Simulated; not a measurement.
# GaAsCl: the cost of one run

Computed with an electronic-structure code (DFT PBE+D3(BJ), scalar-relativistic, plane waves, PAW, unless a step's input says otherwise).

7 further runs of the same task are left out: 7 set aside as unsound or not needed.

**1. The starting structure**

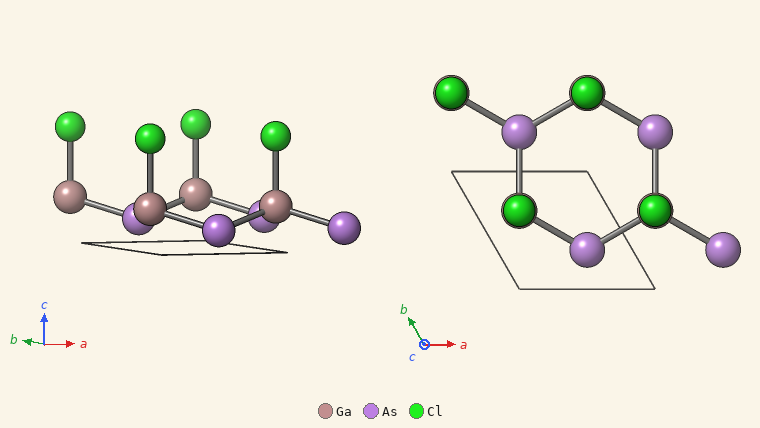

The starting structure, seen from the side (left, normal up) and from above (right) (gallium pink, arsenic purple, chlorine green; 2×2 surface cells, with atoms on the cell's edges repeated; the outline under the slab is one cell, and the vacuum is left out).

Structure file:

```cif
data_structure
_symmetry_space_group_name_H-M 'P 1'
_symmetry_Int_Tables_number 1
_cell_length_a 4.0237
_cell_length_b 4.0237
_cell_length_c 16.0875
_cell_angle_alpha 90.000
_cell_angle_beta 90.000
_cell_angle_gamma 120.000
_cell_volume 225.56
loop_
_atom_site_label
_atom_site_type_symbol
_atom_site_fract_x
_atom_site_fract_y
_atom_site_fract_z
_atom_site_occupancy
Ga1 Ga 0.33333 0.66667 0.28516 1
As1 As 0.66667 0.33333 0.24864 1
Cl1 Cl 0.33333 0.66667 0.42440 1
```

This is the geometry of the first run shown, built on a cell relaxed beforehand with the same method.

**2. Plan of the line**

Atoms count from 1 in the order of the input.

Cl is moved over the surface cell; relaxed at each place: the height of the adsorbate's atoms; substrate rigid; the origin of the map has the adsorbate above Ga1.

First coordinate, position of Cl3 along the first surface vector, from above Ga1: 9 values from 0.000 to 0.889, periodic. Second coordinate, position of Cl3 along the second surface vector, from above Ga1: 9 values from 0.000 to 0.889, periodic.

Relaxed at each point: the height of the adsorbate's atoms; substrate rigid. Points are written as (first, second).

The two vectors of the plane (Å): (4.024, 0.000, 0.000); (-2.012, 3.485, 0.000).

**3. The run at (0/9, 0/9) of the map's two axes**

input.yaml

```yaml
crystal:
  lattice:
    - [4.0237047074, 0.0, 0.0]
    - [-2.0118523537, 3.4846304939, 0.0]
    - [0.0, 0.0, 16.0874965015]
  atoms:
    - { symbol: Ga, position: [0.3333333333, 0.6666666667, 0.2851591297] }
    - { symbol: As, position: [0.6666666667, 0.3333333333, 0.2486403027] }
    - { symbol: Cl, position: [0.3333333333, 0.6666666667, 0.4243976992], spin: 1.0 }
basis:
  ecutwfc: 420
kpoints:
  mp_grid: { grid: [9, 9, 1] }
hamiltonian:
  xc: pbe
  dispersion: d3bj
scf:
  occupations: { method: gaussian, width: 0.05 }
output:
  forces: true
  eigenvalues: true
  populations: true
magnetization:
  spin_polarized: true
relax:
  adjacent_minimum: "off"
  f_tol: 0.025
  max_steps: 16
  constraints: [{ sites: [0, 1] }, { sites: [2], fix: xy }]
efield:
  axis: 3
  dipole_correction: true
  ramp_width: 0.04
```

Run with:

```console
$ dft run input.yaml --threads 1 --pin off --max-ram 3072MiB --backend cpu --events-out ev --progress --plain --runs-dir out
```

Q: Estimate wall time and peak memory on 1 thread of Intel Xeon Platinum 8259CL at 2.50GHz (Skylake/Cascade Lake), shared host.

About 44 s, with a peak of 0.55 GiB.
